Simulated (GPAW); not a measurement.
# propane-1,3-dithiol between two Ag chains: converging a transmission, part 2 of 4

How do the numerical settings move the conductance of propane-1,3-dithiol between two Ag chains?

GPAW 26.7.0; GPAW LCAO, PAW setups; Landauer transmission from Green's functions with principal layers (ASE), zero bias.

So far, conductance (G₀): step 2 (the reference run) 0.171; step 3 (SCF mesh 1×1×1) 0.165; step 4 (SCF mesh 1×1×6) 0.171.

### Step 6. Width of the vacuum box

The images of the wire across the vacuum must not overlap or polarise each other.

This step: GPAW LCAO, PAW setups; Landauer transmission from Green's functions with principal layers (ASE), zero bias (GPAW 26.7.0).

The cell differs from the one that the last finished run ended in (a 11.685 → 7.685 Å, b 11.880 → 7.880 Å).

Input file run.py:

```python
import json
import numpy as np
from ase import Atoms
from ase.transport.calculators import TransportCalculator
from gpaw import GPAW, FermiDirac
from gpaw.lcao.tools import get_lcao_hamiltonian
from scipy.linalg import eigh

# The junction with lead layers at both ends, along the third cell vector
device = Atoms(
    ['Ag', 'Ag', 'Ag', 'Ag', 'Ag', 'Ag', 'S', 'H', 'H', 'C', 'H', 'C', 'H', 'C', 'H', 'H', 'S', 'Ag', 'Ag', 'Ag', 'Ag', 'Ag', 'Ag'],
    positions=[
        [3.84232, 3.93998, 1.33000],
        [3.84232, 3.93998, 3.99000],
        [3.84232, 3.93998, 6.65000],
        [3.84232, 3.93998, 9.31000],
        [3.84232, 3.93998, 11.97000],
        [3.84232, 3.93998, 14.63000],
        [4.76662, 2.13230, 15.98334],
        [6.43464, 3.02166, 17.45868],
        [6.43248, 1.25000, 17.46245],
        [5.79071, 2.13665, 17.48264],
        [4.27249, 3.02671, 18.73570],
        [4.91837, 2.13900, 18.73570],
        [4.26804, 1.25450, 18.73571],
        [5.79071, 2.13667, 19.98876],
        [6.43250, 1.25003, 20.00895],
        [6.43463, 3.02170, 20.01271],
        [4.76663, 2.13230, 21.48806],
        [3.84232, 3.93998, 22.84141],
        [3.84232, 3.93998, 25.50141],
        [3.84232, 3.93998, 28.16141],
        [3.84232, 3.93998, 30.82141],
        [3.84232, 3.93998, 33.48141],
        [3.84232, 3.93998, 36.14141]],
    cell=[[7.68464, 0.0, 0.0], [0.0, 7.87997, 0.0], [0.0, 0.0, 37.47141]],
    pbc=True)

# One principal layer of the lead: the first 4 atoms of the device
lead = Atoms(
    ['Ag', 'Ag', 'Ag', 'Ag'],
    positions=[
        [3.84232, 3.93998, 1.33000],
        [3.84232, 3.93998, 3.99000],
        [3.84232, 3.93998, 6.65000],
        [3.84232, 3.93998, 9.31000]],
    cell=[[7.68464, 0.0, 0.0], [0.0, 7.87997, 0.0], [0.0, 0.0, 10.64]],
    pbc=True)

settings = dict(mode='lcao', basis='dzp', xc='PBE', h=0.2,
                occupations=FermiDirac(0.1), maxiter=250,
                mixer=dict(beta=0.1, nmaxold=8, weight=100.0),
                convergence=dict(density=0.0001))
energies = np.arange(-3, 3 + 1e-9, 0.075)
eta = 0.0001
n1, n2 = 1, 1
# k and -k transmit alike, so half of the mesh across the current serves
mesh = [(i, j) for i in range(n1) for j in range(n2) if (i, j) <= (-i % n1, -j % n2)]
weights = np.array([1 if (i, j) == (-i % n1, -j % n2) else 2 for i, j in mesh]) / (n1 * n2)

# [... helper functions left out ...]
fermi_lead = ground_state(lead, (1, 1, 11), 'lead.txt')
fermi_device = ground_state(device, (1, 1, 2), 'device.txt')
# [... loop over the mesh left out, but for ...]
        # Shift the lead onto the potential of the device's first layer
        shift = ((H[:, 0, 0] - H0[:, 0, 0]) / S0[0, 0]).real.mean()
# [...]
kT = 8.617333e-5 * 300
bias = [0.1, 0.2, 0.5, 1.0, 1.5, 2.0]
# [... integrals and printing left out ...]
```

The run is started by

```sh
$ OMP_NUM_THREADS=1 OPENBLAS_NUM_THREADS=2 python run.py
```

The log of the run:

```text
basis functions: device 419, principal layer 108
Fermi level: lead -3.4951 eV, device -3.3655 eV; lead shifted by 0.0001 eV
largest coupling past the next layer 3.56e-05 eV, largest misfit of the first layer 0.047 eV
  E-E_F (eV)   T (one spin)  [channel counts left out]
    -3.000    5.0964e-02
    -2.925    1.8701e-03
    -2.850    1.0279e-04
    -2.775    4.2592e-02
    -2.700    4.9900e-01
    -2.625    6.9522e-01
    -2.550    9.5160e-01
    -2.475    5.3274e-01
    -2.400    3.0583e-01
    -2.325    2.0435e-01
    -2.250    1.8280e-01
    -2.175    9.1116e-02
    -2.100    6.3879e-02
    -2.025    4.6281e-02
    -1.950    3.3150e-02
    -1.875    2.1695e-02
[...]
2.475    1.0537e-03
     2.550    1.2104e-03
     2.625    1.4569e-03
     2.700    1.8435e-03
     2.775    2.4609e-03
     2.850    3.4803e-03
     2.925    5.2515e-03
     3.000    8.5723e-03
conductance at 300 K: 0.18774 G0 a cell; thermopower 79.01 uV/K
current from the zero-bias T(E) at 0.1 V: 1.5378 uA
current from the zero-bias T(E) at 0.2 V: 3.5288 uA
current from the zero-bias T(E) at 0.5 V: 9.3339 uA
current from the zero-bias T(E) at 1.0 V: 10.504 uA
current from the zero-bias T(E) at 1.5 V: 14.283 uA
current from the zero-bias T(E) at 2.0 V: 23.036 uA
```

It took 1.7 min on 2 threads of Arm Neoverse V2, shared host; peak memory 1.3 GiB.

Numbers from this step:

| Item | Value |
| --- | --- |
| conductance | 0.1877 G₀ |
| largest misfit of the first principal layer | 0.04700 eV |
| shift that aligns the lead | 1.23e-4 eV |
| transmission at the Fermi level (one spin) | 0.1548 |

One spin. The transmission, zone mean by energy, zero at the Fermi level:

```tsv
energy (eV)	transmission, zone mean
-3.0000	0.0510
-2.7750	0.0426
-2.5500	0.952
-2.4750	0.533
-2.2500	0.183
-2.0250	0.0463
-1.7250	0.00110
-1.5000	2.2e-11
-1.2750	2.1e-11
-0.9750	0.604
-0.9000	0.641
-0.7500	0.240
-0.6000	0.324
-0.5250	0.0564
-0.2250	0.182
-0.1500	0.983
0.0000	0.155
0.2250	0.0366
0.5250	0.0126
0.7500	0.00731
0.9750	0.00469
1.2750	0.00275
1.5000	0.00189
1.7250	0.00135
2.0250	9.6e-4
2.2500	8.8e-4
2.4750	0.00105
2.7750	0.00246
3.0000	0.00857
```

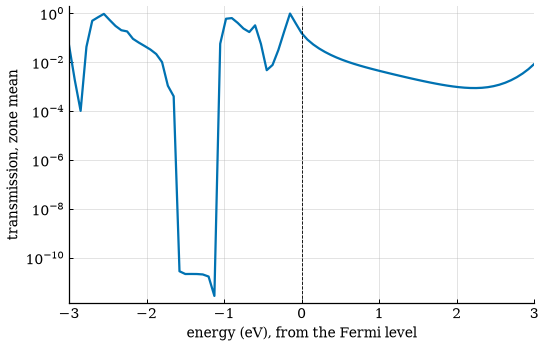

Transmission, zone mean, plotted against energy.

Not self-consistent under bias; the bias window is split evenly. The current through one cell, from the zero-bias transmission by bias:

```tsv
bias (V)	current through one cell, from the zero-bias transmission (μA)
0.100	1.54
0.200	3.53
0.500	9.33
1.000	10.5
1.500	14.3
2.000	23.0
```

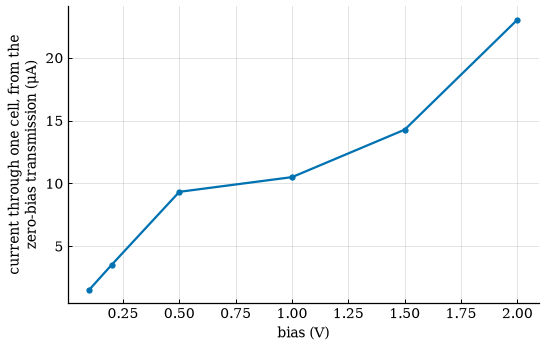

Current through one cell, from the zero-bias transmission against bias.

The conductance, 0.188 G₀, lies 10 % above that of the base run. One computed point stands apart from its neighbours (T = 0.983 at -0.15 eV, between 0.182 and 0.385), which enters the thermal average.

### Step 7. Width of the vacuum box, box 8.7 × 8.9 Å

The cell differs from the one that the last finished run ended in (a 7.685 → 8.685 Å, b 7.880 → 8.880 Å).

Input file run.py:

```python
import json
import numpy as np
from ase import Atoms
from ase.transport.calculators import TransportCalculator
from gpaw import GPAW, FermiDirac
from gpaw.lcao.tools import get_lcao_hamiltonian
from scipy.linalg import eigh

# The junction with lead layers at both ends, along the third cell vector
device = Atoms(
    ['Ag', 'Ag', 'Ag', 'Ag', 'Ag', 'Ag', 'S', 'H', 'H', 'C', 'H', 'C', 'H', 'C', 'H', 'H', 'S', 'Ag', 'Ag', 'Ag', 'Ag', 'Ag', 'Ag'],
    positions=[
        [4.34232, 4.43998, 1.33000],
        [4.34232, 4.43998, 3.99000],
        [4.34232, 4.43998, 6.65000],
        [4.34232, 4.43998, 9.31000],
        [4.34232, 4.43998, 11.97000],
        [4.34232, 4.43998, 14.63000],
        [5.26662, 2.63230, 15.98334],
        [6.93464, 3.52166, 17.45868],
        [6.93248, 1.75000, 17.46245],
        [6.29071, 2.63665, 17.48264],
        [4.77249, 3.52671, 18.73570],
        [5.41837, 2.63900, 18.73570],
        [4.76804, 1.75450, 18.73571],
        [6.29071, 2.63667, 19.98876],
        [6.93250, 1.75003, 20.00895],
        [6.93463, 3.52170, 20.01271],
        [5.26663, 2.63230, 21.48806],
        [4.34232, 4.43998, 22.84141],
        [4.34232, 4.43998, 25.50141],
        [4.34232, 4.43998, 28.16141],
        [4.34232, 4.43998, 30.82141],
        [4.34232, 4.43998, 33.48141],
        [4.34232, 4.43998, 36.14141]],
    cell=[[8.68464, 0.0, 0.0], [0.0, 8.87997, 0.0], [0.0, 0.0, 37.47141]],
    pbc=True)

# One principal layer of the lead: the first 4 atoms of the device
lead = Atoms(
    ['Ag', 'Ag', 'Ag', 'Ag'],
    positions=[
        [4.34232, 4.43998, 1.33000],
        [4.34232, 4.43998, 3.99000],
        [4.34232, 4.43998, 6.65000],
        [4.34232, 4.43998, 9.31000]],
    cell=[[8.68464, 0.0, 0.0], [0.0, 8.87997, 0.0], [0.0, 0.0, 10.64]],
    pbc=True)

settings = dict(mode='lcao', basis='dzp', xc='PBE', h=0.2,
                occupations=FermiDirac(0.1), maxiter=250,
                mixer=dict(beta=0.1, nmaxold=8, weight=100.0),
                convergence=dict(density=0.0001))
energies = np.arange(-3, 3 + 1e-9, 0.075)
eta = 0.0001
n1, n2 = 1, 1
# k and -k transmit alike, so half of the mesh across the current serves
mesh = [(i, j) for i in range(n1) for j in range(n2) if (i, j) <= (-i % n1, -j % n2)]
weights = np.array([1 if (i, j) == (-i % n1, -j % n2) else 2 for i, j in mesh]) / (n1 * n2)

# [... helper functions left out ...]
fermi_lead = ground_state(lead, (1, 1, 11), 'lead.txt')
fermi_device = ground_state(device, (1, 1, 2), 'device.txt')
# [... loop over the mesh left out, but for ...]
        # Shift the lead onto the potential of the device's first layer
        shift = ((H[:, 0, 0] - H0[:, 0, 0]) / S0[0, 0]).real.mean()
# [...]
kT = 8.617333e-5 * 300
bias = [0.1, 0.2, 0.5, 1.0, 1.5, 2.0]
# [... integrals and printing left out ...]
```

The log of the run:

```text
basis functions: device 419, principal layer 108
Fermi level: lead -3.7394 eV, device -3.6498 eV; lead shifted by 0.0015 eV
largest coupling past the next layer 3.56e-05 eV, largest misfit of the first layer 0.052 eV
  E-E_F (eV)   T (one spin)  [channel counts left out]
    -3.000    4.5884e-02
    -2.925    1.4636e-03
    -2.850    1.1186e-04
    -2.775    6.7129e-02
    -2.700    4.9108e-01
    -2.625    7.3146e-01
    -2.550    9.2589e-01
    -2.475    5.1993e-01
    -2.400    2.9326e-01
    -2.325    2.0506e-01
    -2.250    1.6915e-01
    -2.175    9.0106e-02
    -2.100    6.3368e-02
    -2.025    4.5767e-02
    -1.950    3.2509e-02
    -1.875    2.0821e-02
[...]
2.475    8.4761e-04
     2.550    9.1543e-04
     2.625    1.0316e-03
     2.700    1.2208e-03
     2.775    1.5288e-03
     2.850    2.0470e-03
     2.925    2.9844e-03
     3.000    4.9659e-03
conductance at 300 K: 0.1758 G0 a cell; thermopower 79.89 uV/K
current from the zero-bias T(E) at 0.1 V: 1.4433 uA
current from the zero-bias T(E) at 0.2 V: 3.3406 uA
current from the zero-bias T(E) at 0.5 V: 9.0379 uA
current from the zero-bias T(E) at 1.0 V: 10.173 uA
current from the zero-bias T(E) at 1.5 V: 13.438 uA
current from the zero-bias T(E) at 2.0 V: 22.297 uA
```

It took 90 s on 2 threads; peak memory 1.4 GiB.

Numbers from this step:

- conductance: 0.1758 G₀
- largest misfit of the first principal layer: 0.05179 eV
- shift that aligns the lead: 0.001475 eV
- transmission at the Fermi level (one spin): 0.1445

One spin. Transmission, zone mean against energy, zero at the Fermi level:

```tsv
energy (eV)	transmission, zone mean
-3.0000	0.0459
-2.7750	0.0671
-2.5500	0.926
-2.4750	0.520
-2.2500	0.169
-2.0250	0.0458
-1.7250	0.00101
-1.5000	1.9e-11
-1.2750	1.9e-11
-0.9750	0.758
-0.7500	0.187
-0.6000	0.296
-0.5250	0.0533
-0.2250	0.178
-0.1500	0.990
0.0000	0.144
0.2250	0.0351
0.5250	0.0124
0.7500	0.00729
0.9750	0.00475
1.2750	0.00283
1.5000	0.00196
1.7250	0.00140
2.0250	9.6e-4
2.2500	8.2e-4
2.4750	8.5e-4
2.7750	0.00153
3.0000	0.00497
```

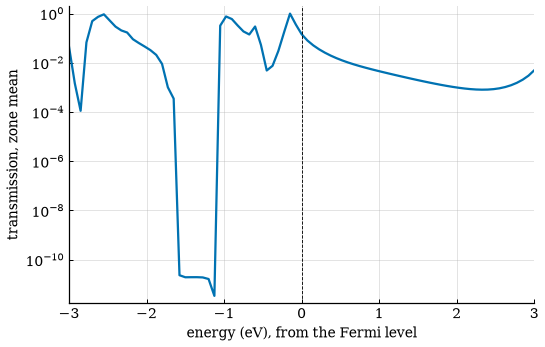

Transmission, zone mean, plotted against energy.

Not self-consistent under bias; the bias window is split evenly. The current through one cell, from the zero-bias transmission by bias:

```tsv
bias (V)	current through one cell, from the zero-bias transmission (μA)
0.100	1.44
0.200	3.34
0.500	9.04
1.000	10.2
1.500	13.4
2.000	22.3
```

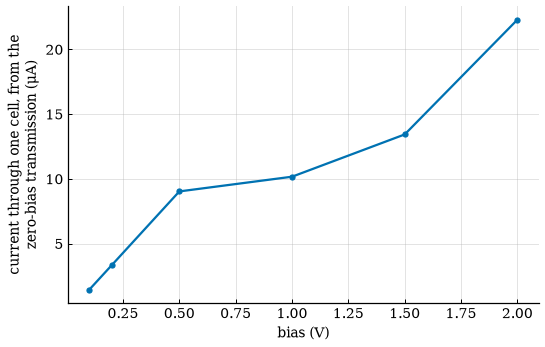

Current through one cell, from the zero-bias transmission, plotted against bias.

The conductance, 0.176 G₀, lies 2.9 % above that of the base run. One computed point stands apart from its neighbours (T = 0.990 at -0.15 eV, between 0.178 and 0.357), which enters the thermal average.

### Step 8. Width of the vacuum box, box 10.2 × 10.4 Å

The cell differs from the one that the last finished run ended in (a 8.685 → 10.185 Å, b 8.880 → 10.380 Å).

Input file run.py:

```python
import json
import numpy as np
from ase import Atoms
from ase.transport.calculators import TransportCalculator
from gpaw import GPAW, FermiDirac
from gpaw.lcao.tools import get_lcao_hamiltonian
from scipy.linalg import eigh

# The junction with lead layers at both ends, along the third cell vector
device = Atoms(
    ['Ag', 'Ag', 'Ag', 'Ag', 'Ag', 'Ag', 'S', 'H', 'H', 'C', 'H', 'C', 'H', 'C', 'H', 'H', 'S', 'Ag', 'Ag', 'Ag', 'Ag', 'Ag', 'Ag'],
    positions=[
        [5.09232, 5.18998, 1.33000],
        [5.09232, 5.18998, 3.99000],
        [5.09232, 5.18998, 6.65000],
        [5.09232, 5.18998, 9.31000],
        [5.09232, 5.18998, 11.97000],
        [5.09232, 5.18998, 14.63000],
        [6.01662, 3.38230, 15.98334],
        [7.68464, 4.27166, 17.45868],
        [7.68248, 2.50000, 17.46245],
        [7.04071, 3.38665, 17.48264],
        [5.52249, 4.27671, 18.73570],
        [6.16837, 3.38900, 18.73570],
        [5.51804, 2.50450, 18.73571],
        [7.04071, 3.38667, 19.98876],
        [7.68250, 2.50003, 20.00895],
        [7.68463, 4.27170, 20.01271],
        [6.01663, 3.38230, 21.48806],
        [5.09232, 5.18998, 22.84141],
        [5.09232, 5.18998, 25.50141],
        [5.09232, 5.18998, 28.16141],
        [5.09232, 5.18998, 30.82141],
        [5.09232, 5.18998, 33.48141],
        [5.09232, 5.18998, 36.14141]],
    cell=[[10.18464, 0.0, 0.0], [0.0, 10.37997, 0.0], [0.0, 0.0, 37.47141]],
    pbc=True)

# One principal layer of the lead: the first 4 atoms of the device
lead = Atoms(
    ['Ag', 'Ag', 'Ag', 'Ag'],
    positions=[
        [5.09232, 5.18998, 1.33000],
        [5.09232, 5.18998, 3.99000],
        [5.09232, 5.18998, 6.65000],
        [5.09232, 5.18998, 9.31000]],
    cell=[[10.18464, 0.0, 0.0], [0.0, 10.37997, 0.0], [0.0, 0.0, 10.64]],
    pbc=True)

settings = dict(mode='lcao', basis='dzp', xc='PBE', h=0.2,
                occupations=FermiDirac(0.1), maxiter=250,
                mixer=dict(beta=0.1, nmaxold=8, weight=100.0),
                convergence=dict(density=0.0001))
energies = np.arange(-3, 3 + 1e-9, 0.075)
eta = 0.0001
n1, n2 = 1, 1
# k and -k transmit alike, so half of the mesh across the current serves
mesh = [(i, j) for i in range(n1) for j in range(n2) if (i, j) <= (-i % n1, -j % n2)]
weights = np.array([1 if (i, j) == (-i % n1, -j % n2) else 2 for i, j in mesh]) / (n1 * n2)

# [... helper functions left out ...]
fermi_lead = ground_state(lead, (1, 1, 11), 'lead.txt')
fermi_device = ground_state(device, (1, 1, 2), 'device.txt')
# [... loop over the mesh left out, but for ...]
        # Shift the lead onto the potential of the device's first layer
        shift = ((H[:, 0, 0] - H0[:, 0, 0]) / S0[0, 0]).real.mean()
# [...]
kT = 8.617333e-5 * 300
bias = [0.1, 0.2, 0.5, 1.0, 1.5, 2.0]
# [... integrals and printing left out ...]
```

The log of the run:

```text
basis functions: device 419, principal layer 108
Fermi level: lead -4.0027 eV, device -3.9487 eV; lead shifted by 0.0013 eV
largest coupling past the next layer 3.56e-05 eV, largest misfit of the first layer 0.054 eV
  E-E_F (eV)   T (one spin)  [channel counts left out]
    -3.000    4.4174e-02
    -2.925    1.3245e-03
    -2.850    1.1546e-04
[...]
2.925    2.5912e-03
     3.000    7.7231e-03
conductance at 300 K: 0.17382 G0 a cell; thermopower 80.45 uV/K
current from the zero-bias T(E) at 0.1 V: 1.4281 uA
current from the zero-bias T(E) at 0.2 V: 3.3101 uA
current from the zero-bias T(E) at 0.5 V: 8.9337 uA
current from the zero-bias T(E) at 1.0 V: 10.044 uA
current from the zero-bias T(E) at 1.5 V: 13.079 uA
current from the zero-bias T(E) at 2.0 V: 21.762 uA
```

Run time: 84 s. Hardware: 2 threads; peak memory 1.8 GiB.

The conductance, 0.174 G₀, lies 1.7 % above that of the base run. One computed point stands apart from its neighbours (T = 0.987 at -0.15 eV, between 0.170 and 0.355), which enters the thermal average.

### Step 9. Varying the width of the vacuum box, box 13.7 × 13.9 Å

The cell differs from the one that the last finished run ended in (a 10.185 → 13.685 Å, b 10.380 → 13.880 Å).

Input file run.py:

```python
import json
import numpy as np
from ase import Atoms
from ase.transport.calculators import TransportCalculator
from gpaw import GPAW, FermiDirac
from gpaw.lcao.tools import get_lcao_hamiltonian
from scipy.linalg import eigh

# The junction with lead layers at both ends, along the third cell vector
device = Atoms(
    ['Ag', 'Ag', 'Ag', 'Ag', 'Ag', 'Ag', 'S', 'H', 'H', 'C', 'H', 'C', 'H', 'C', 'H', 'H', 'S', 'Ag', 'Ag', 'Ag', 'Ag', 'Ag', 'Ag'],
    positions=[
        [6.84232, 6.93998, 1.33000],
        [6.84232, 6.93998, 3.99000],
        [6.84232, 6.93998, 6.65000],
        [6.84232, 6.93998, 9.31000],
        [6.84232, 6.93998, 11.97000],
        [6.84232, 6.93998, 14.63000],
        [7.76662, 5.13230, 15.98334],
        [9.43464, 6.02166, 17.45868],
        [9.43248, 4.25000, 17.46245],
        [8.79071, 5.13665, 17.48264],
        [7.27249, 6.02671, 18.73570],
        [7.91837, 5.13900, 18.73570],
        [7.26804, 4.25450, 18.73571],
        [8.79071, 5.13667, 19.98876],
        [9.43250, 4.25003, 20.00895],
        [9.43463, 6.02170, 20.01271],
        [7.76663, 5.13230, 21.48806],
        [6.84232, 6.93998, 22.84141],
        [6.84232, 6.93998, 25.50141],
        [6.84232, 6.93998, 28.16141],
        [6.84232, 6.93998, 30.82141],
        [6.84232, 6.93998, 33.48141],
        [6.84232, 6.93998, 36.14141]],
    cell=[[13.68464, 0.0, 0.0], [0.0, 13.87997, 0.0], [0.0, 0.0, 37.47141]],
    pbc=True)

# One principal layer of the lead: the first 4 atoms of the device
lead = Atoms(
    ['Ag', 'Ag', 'Ag', 'Ag'],
    positions=[
        [6.84232, 6.93998, 1.33000],
        [6.84232, 6.93998, 3.99000],
        [6.84232, 6.93998, 6.65000],
        [6.84232, 6.93998, 9.31000]],
    cell=[[13.68464, 0.0, 0.0], [0.0, 13.87997, 0.0], [0.0, 0.0, 10.64]],
    pbc=True)

settings = dict(mode='lcao', basis='dzp', xc='PBE', h=0.2,
                occupations=FermiDirac(0.1), maxiter=250,
                mixer=dict(beta=0.1, nmaxold=8, weight=100.0),
                convergence=dict(density=0.0001))
energies = np.arange(-3, 3 + 1e-9, 0.075)
eta = 0.0001
n1, n2 = 1, 1
# k and -k transmit alike, so half of the mesh across the current serves
mesh = [(i, j) for i in range(n1) for j in range(n2) if (i, j) <= (-i % n1, -j % n2)]
weights = np.array([1 if (i, j) == (-i % n1, -j % n2) else 2 for i, j in mesh]) / (n1 * n2)

# [... helper functions left out ...]
fermi_lead = ground_state(lead, (1, 1, 11), 'lead.txt')
fermi_device = ground_state(device, (1, 1, 2), 'device.txt')
# [... loop over the mesh left out, but for ...]
        # Shift the lead onto the potential of the device's first layer
        shift = ((H[:, 0, 0] - H0[:, 0, 0]) / S0[0, 0]).real.mean()
# [...]
kT = 8.617333e-5 * 300
bias = [0.1, 0.2, 0.5, 1.0, 1.5, 2.0]
# [... integrals and printing left out ...]
```

The log of the run:

```text
basis functions: device 419, principal layer 108
Fermi level: lead -4.3378 eV, device -4.3177 eV; lead shifted by 0.0018 eV
largest coupling past the next layer 3.56e-05 eV, largest misfit of the first layer 0.057 eV
  E-E_F (eV)   T (one spin)  [channel counts left out]
    -3.000    4.4753e-02
    -2.925    1.3447e-03
    -2.850    1.1455e-04
[...]
2.925    2.8064e-03
     3.000    1.2765e-02
conductance at 300 K: 0.17522 G0 a cell; thermopower 80.69 uV/K
current from the zero-bias T(E) at 0.1 V: 1.4395 uA
current from the zero-bias T(E) at 0.2 V: 3.3325 uA
current from the zero-bias T(E) at 0.5 V: 8.9175 uA
current from the zero-bias T(E) at 1.0 V: 10.02 uA
current from the zero-bias T(E) at 1.5 V: 13.058 uA
current from the zero-bias T(E) at 2.0 V: 21.697 uA
```

Run time: 99 s. Hardware: 2 threads; peak memory 2.5 GiB.

The conductance, 0.175 G₀, lies 2.6 % above that of the base run. One computed point stands apart from its neighbours (T = 0.982 at -0.15 eV, between 0.164 and 0.361), which enters the thermal average.

[end of part 2 of 4]

[Logs are printed without paths, hosts, clocks, repeated set-up lines and the standing remarks that a program may print on its own settings, such as how far it seeks lower states.]

[Hosts, paths, dates, database ids (printed as entryN), source tags and the programs' standing remarks are cut or masked in the printed files.]
